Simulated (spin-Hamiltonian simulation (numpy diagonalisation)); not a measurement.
# Angular dependence of the EPR lines of Ag²⁺

Each point is a computed resonance of Ag²⁺ at 9.4 GHz for one direction of the field in the zx plane; larger points absorb more strongly. Spin S = 1/2; g⊥ = 2.0892 and g∥ = 2.4860. Nuclei are left out.

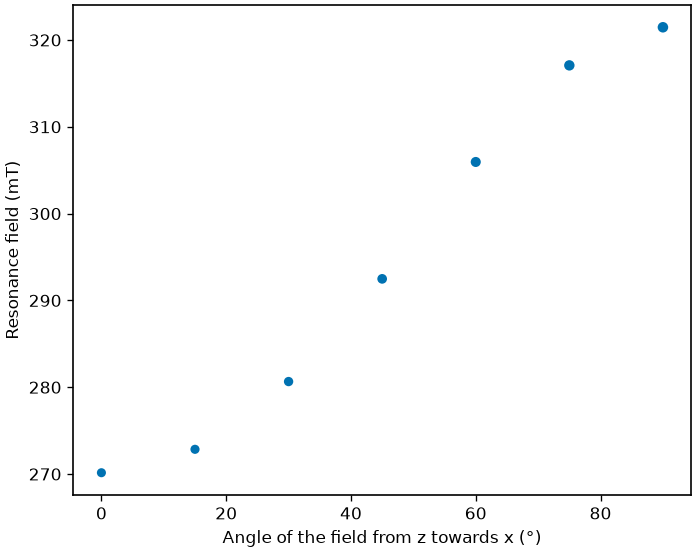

A spin 1/2 has one line at each angle. It sits at 270.2 mT with the field along z and at 321.5 mT along x, which gives g = 2.486 and 2.089 by hν = g μ_B B. In between g follows g² = gz² cos²θ + gx² sin²θ.
